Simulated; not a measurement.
```sh
dft run in.yaml --threads 2 --pin off --events-out ev --progress --plain --max-ram 4352MiB
```

```yaml
crystal:
  periodic: [false, false, false]
  atoms:
    - {symbol: Al, position_ang: [0.018160, -0.635203, 0.166415]}
    - {symbol: C, position_ang: [-0.529373, 1.139112, -0.199333]}
    - {symbol: O, position_ang: [0.804637, -1.853759, 1.153342]}
    - {symbol: S, position_ang: [1.171316, -2.320126, -0.412446]}
    - {symbol: H, position_ang: [-1.272203, 1.395892, -0.952546]}
    - {symbol: H, position_ang: [-0.086590, 1.997740, 0.304682]}
basis:
  gaussian: {orbitals: def2-TZVPP}
total_charge: 1
hamiltonian: {xc: {name: B3LYP}, dispersion: d4}
```

Describe the molecule in this file.

It has 6 atoms: 1 carbon, 2 hydrogen, 1 aluminium, 1 oxygen and 1 sulfur (CH₂AlOS⁺). The point group is C1. Coordination, clear cases only: 1 C trigonal planar.

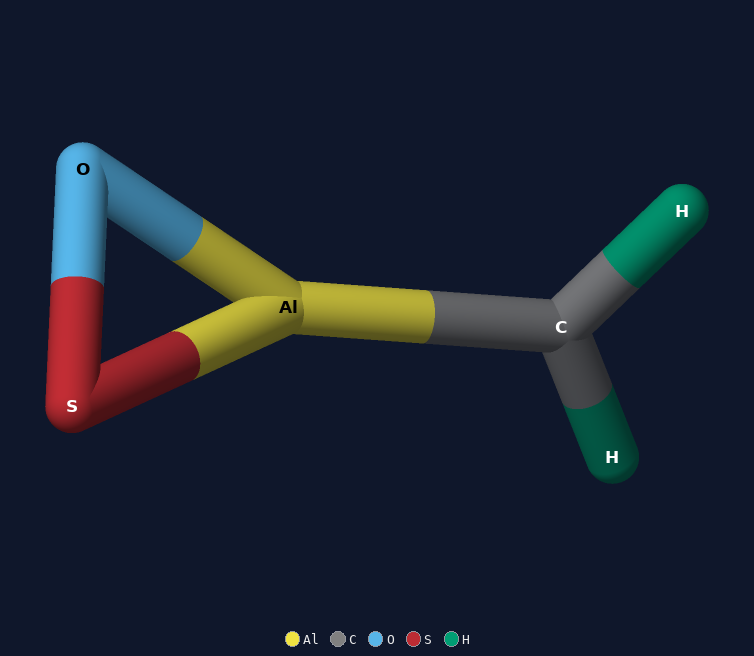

The B3LYP-D4/def2-TZVPP run behind this (6 atoms in its input) needed 1.1 s of wall time on 2 threads of AMD EPYC 9B45. The host was shared, and the program was a development build.
